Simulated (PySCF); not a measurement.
# C3H6OSi: core binding energies at several levels of theory

How much do the core binding energies of C3H6OSi (`C=C[SiH2]C=O`) depend on the level of theory, and what does each level cost?

Computed with PySCF 2.14.0, with density-fitted response routines of our own, on a single molecule in the gas phase. Atoms are numbered from 0 throughout.

## (1) Starting geometry

11 atoms, charge 0, multiplicity 1; geometry from: GFN2-xTB. The atoms were then displaced at random by about 0.01 Å, so the start is not that level's minimum.

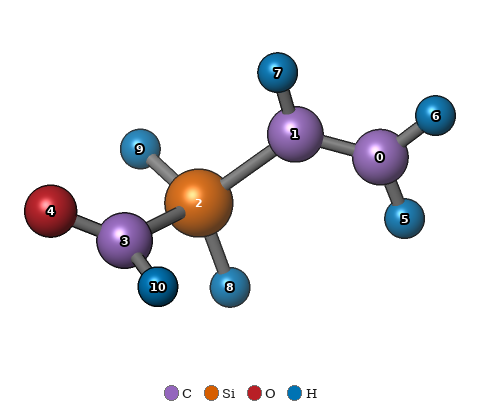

As it starts; carbon purple, silicon orange, oxygen red, hydrogen blue, atoms numbered.

## (2) Relaxing the molecule at PBE0-D3(BJ)/def2-SVP

What the job is given:

```
{"job": {"xc": "PBE0", "basis": "def2-SVP", "d3": "d3bj", "grid": 1, "shake": 0.01, "kind": "geom"}, "charge": 0, "multiplicity": 1}
C     -1.759720     0.747990    -0.708000
C     -1.073480     0.054750     0.144750
Si     0.542290    -0.800300    -0.255450
C      1.910650     0.034310     0.881990
O      2.429610    -0.525990     1.790450
H     -1.468810     0.917830    -1.735830
H     -2.700950     1.246510    -0.439660
H     -1.430180    -0.038540     1.153710
H      0.971540    -0.531870    -1.610100
H      0.503980    -2.225760     0.080130
H      2.113190     1.095260     0.682340
```

Started as:

```sh
OMP_NUM_THREADS=1 python probes_run.py task.json out
```

This one command runs all jobs of the session in turn.

Output:

```text
step   0  E = -482.00663473  max force = 0.037041
step   1  E = -482.01250179  max force = 0.006110
step   2  E = -482.01265812  max force = 0.001423
step   3  E = -482.01274426  max force = 0.001483
step   4  E = -482.01277221  max force = 0.000667
step   5  E = -482.01279016  max force = 0.000493
step   6  E = -482.01280368  max force = 0.000417
optimisation converged
```

It took 20 s on 1 thread of Arm Neoverse V2, shared host; peak memory 0.43 GiB.

The steps of the relaxation:

```csv
step,energy from step 0 (eV),largest force component (eV/Å)
0,0.0000,1.9047
1,-0.1597,0.3142
2,-0.1639,0.0732
3,-0.1662,0.0763
4,-0.1670,0.0343
5,-0.1675,0.0254
6,-0.1679,0.0214
```

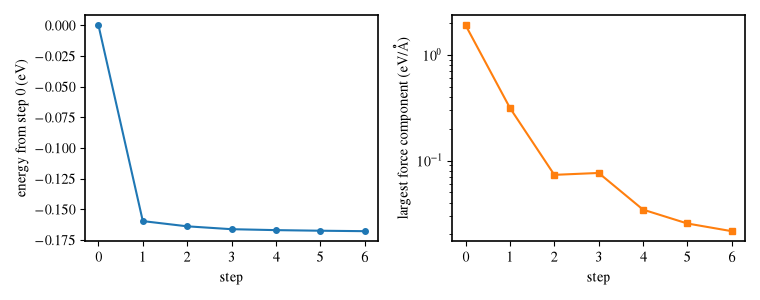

Energy and force, step by step.

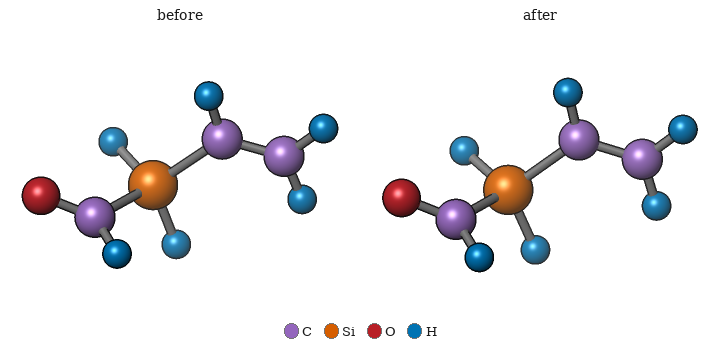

The geometry before (left) and after (right).

Distances of close pairs at the start and the end, largest changes first:

```csv
bond,before (Å),after (Å),change (Å)
Si2–H8,1.446,1.497,+0.051
C0–C1,1.296,1.339,+0.043
C3–H10,1.098,1.130,+0.031
Si2–C3,1.965,1.936,-0.029
Si2–H9,1.465,1.491,+0.026
C1–H7,1.074,1.098,+0.024
C3–O4,1.187,1.205,+0.018
C0–H5,1.082,1.096,+0.014
```

The end geometry stands in the next job.

```csv
at the end point,value
point group (found at 0.08 Å tolerance),C1
"rotational constants (GHz, main isotopes)","10.434, 1.900, 1.775"
dipole moment (D),2.67
```

## (3) Core-electron binding energies: SCAN, X2C

What the job is given:

```
{"job": {"kind": "xps"}, "charge": 0, "multiplicity": 1}
C     -1.631211     0.868884    -0.931929
C     -0.949270     0.151478    -0.030381
Si     0.750925    -0.550275    -0.349795
C      1.999817     0.368009     0.810019
O      2.528709    -0.155482     1.757931
H     -1.231508     1.070059    -1.932305
H     -2.620546     1.286466    -0.715398
H     -1.405823    -0.017238     0.954382
H      1.128985    -0.261269    -1.769012
H      0.829027    -2.009426    -0.052219
H      2.202539     1.455878     0.582689
```

With the program's defaults for keys left out, this is: delta-SCF UKS SCAN, pcX-2 on the ionised atom, pcseg-1 elsewhere, spin-free X2C.

Output:

```text
ground state, core basis on atom 0 (C), 135 functions
  cycle   1  E = -482.99929085  |g| = 7.10e-01
  cycle   2  E = -482.43597331  |g| = 1.74e+00
  cycle   3  E = -483.09615909  |g| = 2.36e-01
  cycle   4  E = -483.10875166  |g| = 7.83e-02
  cycle   5  E = -483.11020909  |g| = 2.98e-02
  cycle   6  E = -483.11042472  |g| = 1.17e-02
  cycle   7  E = -483.11045634  |g| = 3.52e-03
  cycle   8  E = -483.11046059  |g| = 7.97e-04
  cycle   9  E = -483.11046273  |g| = 1.81e-04
  E(ground) = -483.15063262 Eh
hole in C 1s of atom 0
  cycle   1  E = -471.84037570  |g| = 1.50e+00
  cycle   2  E = -469.80812466  |g| = 2.20e+00
  cycle   3  E = -471.61087493  |g| = 1.19e+00
  cycle   4  E = -472.37059496  |g| = 3.49e-01
  cycle   5  E = -472.39513138  |g| = 2.56e-01
  cycle   6  E = -472.42306752  |g| = 9.63e-02
  cycle   7  E = -472.42826333  |g| = 2.77e-02
  cycle   8  E = -472.42878859  |g| = 9.18e-03
  cycle   9  E = -472.42886603  |g| = 4.73e-03
  cycle  10  E = -472.42888441  |g| = 3.22e-03
  cycle  11  E = -472.42889897  |g| = 1.31e-03
  cycle  12  E = -472.42890108  |g| = 5.92e-04
  cycle  13  E = -472.42890091  |g| = 1.91e-04
  E(ion) = -472.46827846 Eh   <S^2> = 0.8120   hole on atom = 1.000   binding energy = 290.682 eV
ground state, core basis on atom 1 (C), 135 functions
  cycle   1  E = -483.11116663  |g| = 6.18e-02
  cycle   2  E = -483.11038336  |g| = 6.09e-02
  cycle   3  E = -483.11094818  |g| = 3.96e-02
  cycle   4  E = -483.11138714  |g| = 3.63e-03
  cycle   5  E = -483.11138949  |g| = 1.95e-03
  cycle   6  E = -483.11139099  |g| = 4.02e-04
  E(ground) = -483.15158243 Eh
hole in C 1s of atom 1
  cycle   1  E = -471.85180489  |g| = 1.51e+00
  cycle   2  E = -469.40437617  |g| = 2.31e+00
  cycle   3  E = -470.82261472  |g| = 1.58e+00
  cycle   4  E = -472.39222674  |g| = 3.09e-01
  cycle   5  E = -472.37550513  |g| = 3.57e-01
  cycle   6  E = -472.43544092  |g| = 6.46e-02
  cycle   7  E = -472.43720360  |g| = 2.03e-02
  cycle   8  E = -472.43747094  |g| = 8.62e-03
  cycle   9  E = -472.43756643  |g| = 4.90e-03
  cycle  10  E = -472.43761424  |g| = 3.22e-03
  cycle  11  E = -472.43765460  |g| = 2.74e-03
  cycle  12  E = -472.43767159  |g| = 1.47e-03
  cycle  13  E = -472.43767936  |g| = 6.92e-04
  cycle  14  E = -472.43768132  |g| = 3.29e-04
  E(ion) = -472.47665647 Eh   <S^2> = 0.8248   hole on atom = 1.000   binding energy = 290.480 eV
ground state, core basis on atom 2 (Si), 146 functions
  cycle   1  E = -483.20397462  |g| = 2.86e-01
  cycle   2  E = -483.20371902  |g| = 4.74e-02
  cycle   3  E = -483.20214629  |g| = 8.73e-02
  cycle   4  E = -483.20411550  |g| = 1.55e-02
  cycle   5  E = -483.20414740  |g| = 7.08e-03
  cycle   6  E = -483.20415797  |g| = 5.29e-04
  cycle   7  E = -483.20416078  |g| = 1.03e-04
  E(ground) = -483.20280309 Eh
hole in Si 1s of atom 2
  cycle   1  E = -414.27136555  |g| = 4.35e+00
  cycle   2  E = -414.00905070  |g| = 2.32e+00
  cycle   3  E = -414.33437814  |g| = 1.37e+00
  cycle   4  E = -415.12368787  |g| = 7.10e-01
  cycle   5  E = -415.30277568  |g| = 2.56e-01
  cycle   6  E = -415.33025397  |g| = 9.80e-02
  cycle   7  E = -415.33410322  |g| = 5.43e-02
  cycle   8  E = -415.33562413  |g| = 1.29e-02
  cycle   9  E = -415.33572163  |g| = 3.43e-03
  cycle  10  E = -415.33572661  |g| = 1.53e-03
  cycle  11  E = -415.33572684  |g| = 3.28e-04
  E(ion) = -415.34230831 Eh   <S^2> = 0.7526   hole on atom = 1.000   binding energy = 1846.578 eV
hole in Si 2p of atom 2
  cycle   1  E = -478.92955939  |g| = 1.24e+00
  cycle   2  E = -478.52753797  |g| = 1.34e+00
  cycle   3  E = -479.01308652  |g| = 7.28e-01
  cycle   4  E = -479.23650669  |g| = 2.25e-01
  cycle   5  E = -479.25374510  |g| = 8.66e-02
  cycle   6  E = -479.25732366  |g| = 3.70e-02
  cycle   7  E = -479.25799531  |g| = 1.44e-02
  cycle   8  E = -479.25810362  |g| = 3.64e-03
  cycle   9  E = -479.25811221  |g| = 1.28e-03
  cycle  10  E = -479.25811054  |g| = 4.43e-04
  E(ion) = -479.26787944 Eh   <S^2> = 0.7525   hole on atom = 1.002   binding energy = 107.075 eV
  2p3/2 = 106.857 eV   2p1/2 = 107.480 eV
ground state, core basis on atom 3 (C), 135 functions
  cycle   1  E = -483.11414176  |g| = 6.04e-02
  cycle   2  E = -483.11418227  |g| = 2.07e-02
  cycle   3  E = -483.11422902  |g| = 1.79e-02
  cycle   4  E = -483.11429631  |g| = 1.00e-02
  cycle   5  E = -483.11431797  |g| = 1.55e-03
  cycle   6  E = -483.11431812  |g| = 2.76e-04
  E(ground) = -483.15444404 Eh
hole in C 1s of atom 3
  cycle   1  E = -471.78079251  |g| = 1.49e+00
  cycle   2  E = -469.42957226  |g| = 2.30e+00
  cycle   3  E = -469.26396325  |g| = 1.82e+00
  cycle   4  E = -472.12814452  |g| = 6.96e-01
  cycle   5  E = -472.31025098  |g| = 2.94e-01
  cycle   6  E = -472.33822746  |g| = 1.07e-01
  cycle   7  E = -472.34604820  |g| = 3.76e-02
  cycle   8  E = -472.34690507  |g| = 1.42e-02
  cycle   9  E = -472.34709343  |g| = 9.89e-03
  cycle  10  E = -472.34719008  |g| = 8.13e-03
  cycle  11  E = -472.34734017  |g| = 4.44e-03
  cycle  12  E = -472.34740802  |g| = 2.58e-03
  cycle  13  E = -472.34741421  |g| = 1.29e-03
  cycle  14  E = -472.34741786  |g| = 7.19e-04
  cycle  15  E = -472.34741893  |g| = 3.90e-04
  E(ion) = -472.38567855 Eh   <S^2> = 0.8720   hole on atom = 1.000   binding energy = 293.033 eV
ground state, core basis on atom 4 (O), 135 functions
  cycle   1  E = -483.13846026  |g| = 9.48e-02
  cycle   2  E = -483.13752186  |g| = 7.61e-02
  cycle   3  E = -483.13712266  |g| = 8.95e-02
  cycle   4  E = -483.13862349  |g| = 7.60e-03
  cycle   5  E = -483.13864072  |g| = 1.42e-03
  cycle   6  E = -483.13864020  |g| = 4.99e-04
  E(ground) = -483.17689577 Eh
hole in O 1s of atom 4
  cycle   1  E = -462.52222405  |g| = 2.22e+00
  cycle   2  E = -460.87268261  |g| = 2.45e+00
  cycle   3  E = -461.13466155  |g| = 1.62e+00
  cycle   4  E = -463.03113181  |g| = 6.30e-01
  cycle   5  E = -463.28238662  |g| = 3.20e-01
  cycle   6  E = -463.34438629  |g| = 1.53e-01
  cycle   7  E = -463.35289590  |g| = 9.79e-02
  cycle   8  E = -463.35915702  |g| = 3.22e-02
  cycle   9  E = -463.35956046  |g| = 1.11e-02
  cycle  10  E = -463.35965076  |g| = 2.98e-03
  cycle  11  E = -463.35966016  |g| = 1.39e-03
  cycle  12  E = -463.35966632  |g| = 1.04e-03
  cycle  13  E = -463.35967152  |g| = 8.94e-04
  cycle  14  E = -463.35967870  |g| = 6.97e-04
  cycle  15  E = -463.35968162  |g| = 3.21e-04
  E(ion) = -463.39889117 Eh   <S^2> = 0.7799   hole on atom = 1.000   binding energy = 538.187 eV
```

Run time: 25 s. Hardware: 1 thread of Arm Neoverse V2, shared host; peak memory 0.46 GiB.

Binding energies by hole, beside the orbital energy of the ground state; the difference holds orbital relaxation and, for a density functional, its self-interaction error:

```csv
hole,stands for,environment,ΔSCF (eV; 2p as the shell's mean),−ε (eV),⟨S²⟩
C1s on C0,C0,terminal =CH2 carbon,290.68,274.3,0.812
C1s on C1,C1,alkene CH,290.48,274.0,0.825
Si1s on Si2,Si2,"silicon bonded to 2 C, 2 H",1846.58,1793.6,0.753
Si2p on Si2,Si2,"silicon bonded to 2 C, 2 H",107.06,96.4,0.752
C1s on C3,C3,carbonyl carbon,293.03 (doubtful),276.0,0.872
O1s on O4,O4,carbonyl oxygen,538.19,517.0,0.780
```

Doubtful: the ion did not converge, its hole moved, or its ⟨S²⟩ is well above 0.75.

With the spin-orbit splitting: Si2 2p3/2 106.86, 2p1/2 107.48 eV. The table gives each 2p level as the mean over the whole 2p shell (two parts 2p3/2, one part 2p1/2), which differs a little from the single hole in the log.

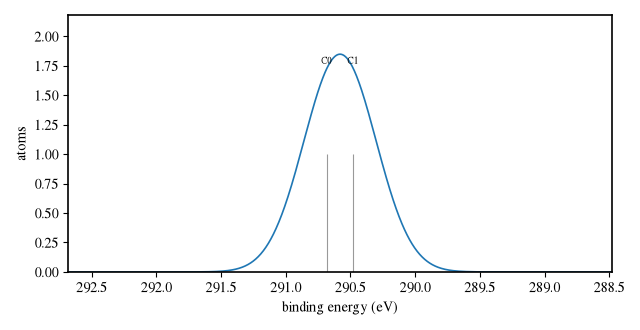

The C1s photoelectron lines, weighted by the number of atoms. Only 2 of the 3 C atoms are covered by sound results. Lines are broadened to a width of 0.60 eV (Gaussian).

## (4) Core-electron binding energies: B3LYP, X2C

Settings changed since step 3:

```diff
@@ -1,2 +1,2 @@
-{"job": {"kind": "xps"}, "charge": 0, "multiplicity": 1}
+{"job": {"kind": "xps", "xc": "B3LYP"}, "charge": 0, "multiplicity": 1}
 C     -1.631211     0.868884    -0.931929
```

Method: delta-SCF UKS B3LYP, pcX-2 on the ionised atom, pcseg-1 elsewhere, spin-free X2C.

Output:

```text
ground state, core basis on atom 0 (C), 135 functions
  cycle   1  E = -483.11694385  |g| = 7.53e-01
  cycle   2  E = -482.61740878  |g| = 1.72e+00
  cycle   3  E = -483.23362391  |g| = 1.42e-01
  cycle   4  E = -483.23764233  |g| = 7.42e-02
  cycle   5  E = -483.23899500  |g| = 1.55e-02
  cycle   6  E = -483.23904346  |g| = 7.04e-03
  cycle   7  E = -483.23905652  |g| = 1.70e-03
  cycle   8  E = -483.23905493  |g| = 4.87e-04
  E(ground) = -483.23890781 Eh
hole in C 1s of atom 0
  cycle   1  E = -471.97246946  |g| = 1.51e+00
  cycle   2  E = -470.11174605  |g| = 2.16e+00
  cycle   3  E = -472.06758722  |g| = 9.66e-01
  cycle   4  E = -472.48701446  |g| = 3.71e-01
  cycle   5  E = -472.52807699  |g| = 2.06e-01
  cycle   6  E = -472.54667873  |g| = 7.09e-02
  cycle   7  E = -472.54890987  |g| = 1.48e-02
  cycle   8  E = -472.54905850  |g| = 5.20e-03
  cycle   9  E = -472.54908084  |g| = 2.92e-03
  cycle  10  E = -472.54908956  |g| = 9.55e-04
  cycle  11  E = -472.54909459  |g| = 7.10e-04
  cycle  12  E = -472.54909370  |g| = 2.62e-04
  E(ion) = -472.54890963 Eh   <S^2> = 0.7765   hole on atom = 1.000   binding energy = 290.890 eV
ground state, core basis on atom 1 (C), 135 functions
  cycle   1  E = -483.23953323  |g| = 4.28e-02
  cycle   2  E = -483.23939186  |g| = 2.82e-02
  cycle   3  E = -483.23943302  |g| = 2.53e-02
  cycle   4  E = -483.23959782  |g| = 2.97e-03
  cycle   5  E = -483.23959984  |g| = 6.25e-04
  cycle   6  E = -483.23959962  |g| = 1.72e-04
  E(ground) = -483.23934613 Eh
hole in C 1s of atom 1
  cycle   1  E = -471.98523644  |g| = 1.52e+00
  cycle   2  E = -469.72592261  |g| = 2.26e+00
  cycle   3  E = -472.02890732  |g| = 1.02e+00
  cycle   4  E = -472.51407281  |g| = 3.15e-01
  cycle   5  E = -472.54073912  |g| = 2.15e-01
  cycle   6  E = -472.55861239  |g| = 7.06e-02
  cycle   7  E = -472.56085074  |g| = 1.71e-02
  cycle   8  E = -472.56102744  |g| = 4.87e-03
  cycle   9  E = -472.56105527  |g| = 2.24e-03
  cycle  10  E = -472.56106970  |g| = 1.01e-03
  cycle  11  E = -472.56107593  |g| = 4.56e-04
  E(ion) = -472.56080956 Eh   <S^2> = 0.7744   hole on atom = 1.000   binding energy = 290.578 eV
ground state, core basis on atom 2 (Si), 146 functions
  cycle   1  E = -483.30494510  |g| = 1.63e-01
  cycle   2  E = -483.30500841  |g| = 3.57e-02
  cycle   3  E = -483.30496722  |g| = 3.08e-02
  cycle   4  E = -483.30509127  |g| = 1.61e-02
  cycle   5  E = -483.30514076  |g| = 1.77e-03
  cycle   6  E = -483.30514194  |g| = 4.31e-04
  E(ground) = -483.30501014 Eh
hole in Si 1s of atom 2
  cycle   1  E = -414.41010625  |g| = 4.39e+00
  cycle   2  E = -414.51163012  |g| = 2.14e+00
  cycle   3  E = -414.95927243  |g| = 1.05e+00
  cycle   4  E = -415.33194183  |g| = 6.32e-01
  cycle   5  E = -415.47750294  |g| = 1.75e-01
  cycle   6  E = -415.49049123  |g| = 6.24e-02
  cycle   7  E = -415.49225222  |g| = 2.22e-02
  cycle   8  E = -415.49249499  |g| = 5.65e-03
  cycle   9  E = -415.49251344  |g| = 8.00e-04
  cycle  10  E = -415.49251281  |g| = 3.99e-04
  E(ion) = -415.49238657 Eh   <S^2> = 0.7519   hole on atom = 1.000   binding energy = 1845.275 eV
hole in Si 2p of atom 2
  cycle   1  E = -479.03836832  |g| = 1.23e+00
  cycle   2  E = -478.89113670  |g| = 1.14e+00
  cycle   3  E = -479.25774995  |g| = 5.06e-01
  cycle   4  E = -479.35939092  |g| = 1.68e-01
  cycle   5  E = -479.36904678  |g| = 5.58e-02
  cycle   6  E = -479.37050048  |g| = 2.15e-02
  cycle   7  E = -479.37072545  |g| = 5.23e-03
  cycle   8  E = -479.37074048  |g| = 9.72e-04
  cycle   9  E = -479.37074128  |g| = 4.09e-04
  E(ion) = -479.37062047 Eh   <S^2> = 0.7523   hole on atom = 1.002   binding energy = 107.060 eV
  2p3/2 = 106.865 eV   2p1/2 = 107.484 eV
ground state, core basis on atom 3 (C), 135 functions
  cycle   1  E = -483.24211434  |g| = 4.85e-02
  cycle   2  E = -483.24172151  |g| = 5.31e-02
  cycle   3  E = -483.24213093  |g| = 2.95e-02
  cycle   4  E = -483.24228821  |g| = 5.01e-03
  cycle   5  E = -483.24229627  |g| = 7.70e-04
  cycle   6  E = -483.24229546  |g| = 1.51e-04
  E(ground) = -483.24209293 Eh
hole in C 1s of atom 3
  cycle   1  E = -471.91389775  |g| = 1.50e+00
  cycle   2  E = -469.73100294  |g| = 2.25e+00
  cycle   3  E = -470.29628286  |g| = 1.79e+00
  cycle   4  E = -472.37129482  |g| = 4.79e-01
  cycle   5  E = -472.40780882  |g| = 3.91e-01
  cycle   6  E = -472.46654318  |g| = 4.15e-02
  cycle   7  E = -472.46725582  |g| = 2.03e-02
  cycle   8  E = -472.46753879  |g| = 5.77e-03
  cycle   9  E = -472.46759691  |g| = 4.68e-03
  cycle  10  E = -472.46762243  |g| = 3.13e-03
  cycle  11  E = -472.46764222  |g| = 1.36e-03
  cycle  12  E = -472.46765333  |g| = 6.09e-04
  cycle  13  E = -472.46765357  |g| = 1.87e-04
  E(ion) = -472.46749481 Eh   <S^2> = 0.7829   hole on atom = 1.000   binding energy = 293.192 eV
ground state, core basis on atom 4 (O), 135 functions
  cycle   1  E = -483.26597000  |g| = 7.31e-02
  cycle   2  E = -483.26488029  |g| = 8.64e-02
  cycle   3  E = -483.26590436  |g| = 4.22e-02
  cycle   4  E = -483.26622559  |g| = 2.35e-03
  cycle   5  E = -483.26622792  |g| = 8.01e-04
  cycle   6  E = -483.26622694  |g| = 1.74e-04
  E(ground) = -483.26611138 Eh
hole in O 1s of atom 4
  cycle   1  E = -462.66205816  |g| = 2.23e+00
  cycle   2  E = -461.10225430  |g| = 2.44e+00
  cycle   3  E = -462.59786163  |g| = 1.16e+00
  cycle   4  E = -463.43374748  |g| = 3.22e-01
  cycle   5  E = -463.46901205  |g| = 1.96e-01
  cycle   6  E = -463.48909885  |g| = 6.96e-02
  cycle   7  E = -463.49171423  |g| = 1.89e-02
  cycle   8  E = -463.49198398  |g| = 3.67e-03
  cycle   9  E = -463.49199320  |g| = 7.35e-04
  cycle  10  E = -463.49199562  |g| = 3.49e-04
  E(ion) = -463.49192594 Eh   <S^2> = 0.7611   hole on atom = 1.000   binding energy = 538.083 eV
```

It took 28 s on 1 thread of Arm Neoverse V2, shared host; peak memory 0.53 GiB.

The holes in one table. −ε is the ground-state orbital energy:

```csv
hole,stands for,environment,ΔSCF (eV; 2p as the shell's mean),−ε (eV),⟨S²⟩
C1s on C0,C0,terminal =CH2 carbon,290.89,277.7,0.777
C1s on C1,C1,alkene CH,290.58,277.3,0.774
Si1s on Si2,Si2,"silicon bonded to 2 C, 2 H",1845.28,1803.1,0.752
Si2p on Si2,Si2,"silicon bonded to 2 C, 2 H",107.07,99.0,0.752
C1s on C3,C3,carbonyl carbon,293.19,279.4,0.783
O1s on O4,O4,carbonyl oxygen,538.08,521.3,0.761
```

With the spin-orbit splitting: Si2 2p3/2 106.87, 2p1/2 107.48 eV. The table gives each 2p level as the mean over the whole 2p shell (two parts 2p3/2, one part 2p1/2), which differs a little from the single hole in the log.

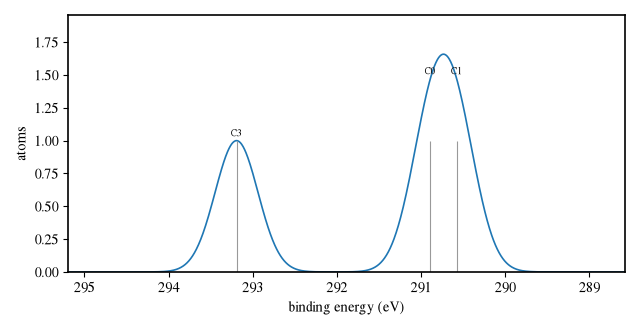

The C1s photoelectron lines, weighted by the number of atoms. Lines are broadened to a width of 0.60 eV (Gaussian).

(Continued in part 2 of 4.)
